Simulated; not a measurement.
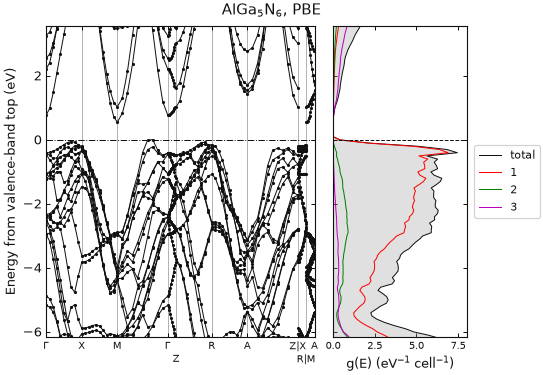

Band structure and density of states. Energies are counted from the top of the valence band. The partial curves are projected on Löwdin-orthogonalised atomic shells.

Structure: AlGa₅N₆, space group P4/mmm, 12 atoms in the cell.

Method: DFT PBE, scalar-relativistic, plane waves, PAW, no spin polarisation, 12×12×4 k mesh, 420 eV cutoff.

Q: The numbered curves are projections. Which is which? The candidates: Ga 4p, Ga 4s, N 2p.

A: 1 is N 2p; 2 is Ga 4p; 3 is Ga 4s.

Q: Is there a gap? Give its size, its kind and where the band edges lie.

A: A semiconductor. The gap along this path is 0.55 eV and indirect, from the valence-band top between M and Γ to the conduction-band bottom at M; the smallest direct gap is 1.18 eV, at Γ.

The structure is an invented one, so it need not be a known or stable phase.

The PBE single point behind this (12 atoms in its input) took 3.6 min of wall time on one thread of AMD EPYC (Zen 3), with a peak memory of 1.3 GiB. The host was shared, so the time is rough. The program was a development build.
